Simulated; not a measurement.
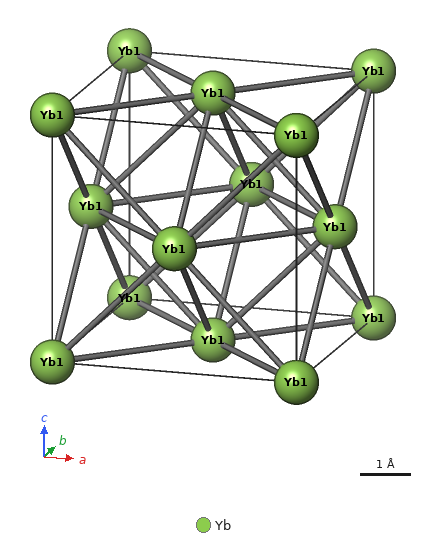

*The structure (ball-and-stick view of the cell 4 times as large as that of the calculation, set on its symmetry axes, seen slightly off an axis; atoms are numbered from 1 in the order of the input).*

Run report: Yb, single-point calculation

Yb (Fm-3m, 1 atom in the cell), computed with DFT, r2SCAN, PAW with the program's default frozen-core files, scalar-relativistic, no spin polarisation.

It belongs to a series of runs on one base structure; here: PAW files. Figures and captions count atoms from 1; the log counts them from 0 in places.

## The input
```yaml
crystal:
  lattice:
    - [0.0, 2.6015219471, 2.6015219471]
    - [2.6015219471, 0.0, 2.6015219471]
    - [2.6015219471, 2.6015219471, 0.0]
  atoms:
    - { symbol: Yb, position: [0.0, 0.0, 0.0] }
kpoints:
  mp_grid: { grid: [16, 16, 16] }
scf:
  occupations: { method: fermi_dirac, width: 0.05 }
hamiltonian:
  xc: r2scan
  pseudopotentials: { kind: paw }
output:
  forces: true
  stress: true
  eigenvalues: true
```

Launch command:
```bash
dft run input.yaml --threads 4 --pin off --max-ram 10240MiB --backend cpu --events-out ev --progress --plain --runs-dir out
```

## Output
```
Engine: dft, aarch64-unknown-linux-gnu
Pseudopotentials: kind: paw
Pseudopotential: Yb, paw, valence charge 24, recommended cutoff 500 eV (meta_gga), Yb.paw
Functional definition: r2SCAN
  parameter k0 = 0.174
  parameter k1 = 0.065
  parameter a1 = 4.9479
  exchange = r2scan_x(k0 = k0, k1 = k1, a1 = a1)
  correlation = r2scan_c
Crystal: 1 atoms, lattice volume = 35.214 Å³
Basis set: ecut = 500 eV, 893 PW (Γ), exchange–correlation on 108×108×108 points (64 copies of the dense FFT grid, shifted against one another)
Bands: 16, of which v1, the nominal top of the filled ones, is band 12 counted from 1 (11 counted from 0)
Symmetry: 48 space group operations
Space group: Fm-3m (ITA 225), of the structure as read, at distance tolerance 3.3e-5 Å
k-points: 145 of 4096
Non-local potential: Yb, projectors of the file, l = 0: 3, l = 1: 2, l = 2: 2, l = 3: 3
PAW form: soft (Blöchl's): semilocal exchange-correlation on the pseudo side does not see the compensation charge
PAW frozen core: Yb, regenerated for the run's functional (the file was generated under x = pbe(κ = 0.804, μ = 0.2195149727645171), c = pbe(β = 0.06672455060314922))
PAW one-centre angular grid: Yb, 2702 points (default); XC on 160 Gauss nodes
Initial density: superposition of atomic densities (neutral atoms: chi_scale 0, normalization atom), corrected by the library's trained network
Initial wavefunctions: pseudopotential atomic-orbital guess
Functional: x = r2scan, c = r2scan; τ floored in thin density (d = 2e-4 eV/Å³)
SCF iter   1: F=—  HF=-13805.906604 eV  |F-HF|=—  |Δ(HF+E_count)|=         —  Δρ=3.78e-2  dr2=4.28e-1  dr2_τ=1.32e-3  ethr=1.77e-3  ⟨swp⟩=5.1  Hψ=12416  notcnv=0
preconditioner: auto → Kerker (q_TF=auto, 2.559 Å⁻¹)  [metal: Δε(μ)=0.072 eV  Ē_g=10.812 eV  σ=0.050 eV  W_gap=0.33  n_scr=14 (ndim 8)  ℏωp=29.4 eV  f_vac=0.000  D(μ)=0.65/eV (n_scr^D=0)]
SCF iter   2: F=—  HF=-13807.088422 eV  |F-HF|=—  |Δ(HF+E_count)|=    1.18e0  Δρ=2.90e-1  dr2=2.38e1  dr2_τ=3.24e-2  ethr=1.77e-3  ⟨swp⟩=4.4  Hψ=7346  notcnv=0  recentre
SCF iter   3: F=—  HF=-13805.879408 eV  |F-HF|=—  |Δ(HF+E_count)|=    1.21e0  Δρ=2.87e-2  dr2=2.51e-1  dr2_τ=6.69e-4  ethr=1.77e-3  ⟨swp⟩=3.0  Hψ=6073  notcnv=0
SCF iter   4: F=—  HF=-13805.839573 eV  |F-HF|=—  |Δ(HF+E_count)|=   3.98e-2  Δρ=7.77e-3  dr2=1.97e-2  dr2_τ=2.37e-4  ethr=1.05e-3  ⟨swp⟩=2.6  Hψ=4986  notcnv=0
SCF iter   5: F=—  HF=-13805.842954 eV  |F-HF|=—  |Δ(HF+E_count)|=   3.38e-3  Δρ=9.64e-3  dr2=2.85e-2  dr2_τ=4.75e-5  ethr=8.22e-5  ⟨swp⟩=1.9  Hψ=2704  notcnv=0
SCF iter   6: F=—  HF=-13805.839992 eV  |F-HF|=—  |Δ(HF+E_count)|=   2.96e-3  Δρ=1.56e-3  dr2=7.70e-4  dr2_τ=2.62e-6  ethr=8.22e-5  ⟨swp⟩=1.9  Hψ=2594  notcnv=0
SCF iter   7: F=—  HF=-13805.840311 eV  |F-HF|=—  |Δ(HF+E_count)|=   3.19e-4  Δρ=3.30e-3  dr2=3.23e-3  dr2_τ=8.87e-6  ethr=3.21e-6  ⟨swp⟩=2.0  Hψ=4060  notcnv=0
SCF iter   8: F=—  HF=-13805.840241 eV  |F-HF|=—  |Δ(HF+E_count)|=   7.02e-5  Δρ=2.72e-3  dr2=2.14e-3  dr2_τ=6.48e-6  ethr=3.21e-6  ⟨swp⟩=1.0  Hψ=2320  notcnv=0
SCF iter   9: F=—  HF=-13805.840061 eV  |F-HF|=—  |Δ(HF+E_count)|=   1.80e-4  Δρ=8.88e-4  dr2=2.31e-4  dr2_τ=1.15e-7  ethr=3.21e-6  ⟨swp⟩=2.2  Hψ=3350  notcnv=0
SCF iter  10: F=—  HF=-13805.840051 eV  |F-HF|=—  |Δ(HF+E_count)|=   1.01e-5  Δρ=4.94e-4  dr2=7.28e-5  dr2_τ=1.43e-7  ethr=9.64e-7  ⟨swp⟩=1.0  Hψ=3088  notcnv=0
SCF iter  11: F=—  HF=-13805.840047 eV  |F-HF|=—  |Δ(HF+E_count)|=   4.35e-6  Δρ=1.68e-4  dr2=6.72e-6  dr2_τ=1.17e-7  ethr=3.03e-7  ⟨swp⟩=2.0  Hψ=3657  notcnv=0
SCF iter  12: F=—  HF=-13805.840047 eV  |F-HF|=—  |Δ(HF+E_count)|=   1.05e-7  Δρ=4.12e-5  dr2=3.14e-7  dr2_τ=4.60e-9  ethr=2.80e-8  ⟨swp⟩=1.0  Hψ=2408  notcnv=0
SCF iter  13: F=-13805.840047 eV  HF=-13805.840047 eV  |F-HF|=5.68e-9  |Δ(HF+E_count)|=   5.05e-8  Δρ=4.05e-6  dr2=3.29e-9  dr2_τ=1.38e-9  ethr=4.17e-10  ⟨swp⟩=5.9  Hψ=10935  notcnv=0
SCF 1 converged in 13 iterations: F = -13805.840047 eV  dr2 = 3.29e-9
  greatest PAW one-centre occupation: 0.997 electrons in one spin orbital (limit 2), on the Yb atom at site 0 (counted from 0), in its partial waves of l = 0
```

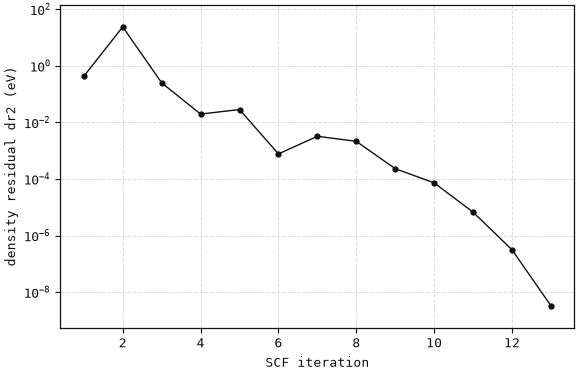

*Convergence of the self-consistent field: density residual dr2 against the SCF iteration.*

The residual falls unevenly and jumps up by a factor of two or more 2 times on the way down.

```
SCF converged after 13 iterations
Free energy (F): -13805.840047 eV
Harris-Foulkes:  -13805.840047 eV  (|F-HF|=5.68e-9)
Internal energy: -13805.829037 eV  (E = F + TS)
E sigma→0 (E₀):  -13805.834542 eV
Entropy (-TS):   -0.011009 eV (-11.009 meV/atom)
Fermi energy:    10.865319 eV
--- Per-component energies (eV) ---
  E_band       = -4.831955
  E_kinetic    = 354.593509
  E_local      = -6246.843361  (includes V_loc(G=0)·N_el)
  E_nonlocal   = 545.198796
  E_hartree    = 2718.189190
  E_xc         = -159.953098
  E_vxc        = -228.109890  (∫ρ·V_xc dr)
  E_paw        = -7363.488601  (= ΣΔE_a)
  E_vpaw       = 119.791020  (= ΣTr[D̂ρ^β])
  E_aug_tail   = 0.000002  (compensation charges beyond the density's cutoff)
  E_vtau       = 14.162800  (kinetic-family band-sum trace: ∫τ·v_τ [+ j·A + Jᵃ·Aᵃ] dr)
  E_ewald      = -3654.374681
  E_core_change = 0.849206  (= ΣΔE_core)
  E_smearing   = -0.011009  (= −TS)
  E_closure    = 0.000000  (closes the sum)
  Σ components = -13805.840047   (vs F -13805.840047, Δ=0.00e0)
--- Forces (eV/Å), atoms counted from 1 ---
  atom   1  Yb     0.00000000    -0.00000000    -0.00000000
  max |Σ_I F_I| component: 2.79e-31 eV/Å
--- Stress (GPa, compression-positive) ---
       -0.019570       0.000000      -0.000000
       -0.000000      -0.019570       0.000000
        0.000000      -0.000000      -0.019570
  P = ⅓ Tr σ = -0.0196 GPa (-0.196 kbar)
--- Band table (eV; the first three rows and the last of 145) ---
  k-point 0: bands = ["-42.3667", "-13.9425", "-13.9425", "-13.9425", "5.4219", "10.3908", "10.4656", "10.4656", "10.4656", "10.5246", "10.5246", "10.5246", "14.0759", "14.0759", "14.0759", "16.3235"]
  k-point 1: bands = ["-42.3660", "-13.9571", "-13.9443", "-13.9443", "5.5186", "10.3918", "10.4637", "10.4679", "10.4679", "10.5194", "10.5194", "10.5247", "13.9309", "14.1258", "14.1258", "16.2566"]
  k-point 2: bands = ["-42.3639", "-13.9987", "-13.9497", "-13.9497", "5.8029", "10.3948", "10.4586", "10.4743", "10.4743", "10.5057", "10.5057", "10.5251", "13.5573", "14.2476", "14.2476", "16.1149"]
  k-point 144: bands = ["-42.3409", "-14.1828", "-14.1828", "-14.0791", "10.3555", "10.3818", "10.4271", "10.4271", "10.4855", "10.4855", "10.5538", "10.8440", "11.7143", "11.7143", "14.1428", "18.4095"]
```

## Summary

- outcome: converged
- space group (tolerance 0.01 Å): Fm-3m (225)
- electrons treated: 24
- free energy: −13805.8400 eV
- Fermi energy: 10.865 eV
- pressure: −0.02 GPa
- largest force (length of the vector): under 0.001 eV/Å
- hardware: 4 threads of Arm Neoverse V1, 24 GiB of memory available, shared host
- wall time: 4.1 s (CPU time 15 s)
- peak memory: 0.48 GiB
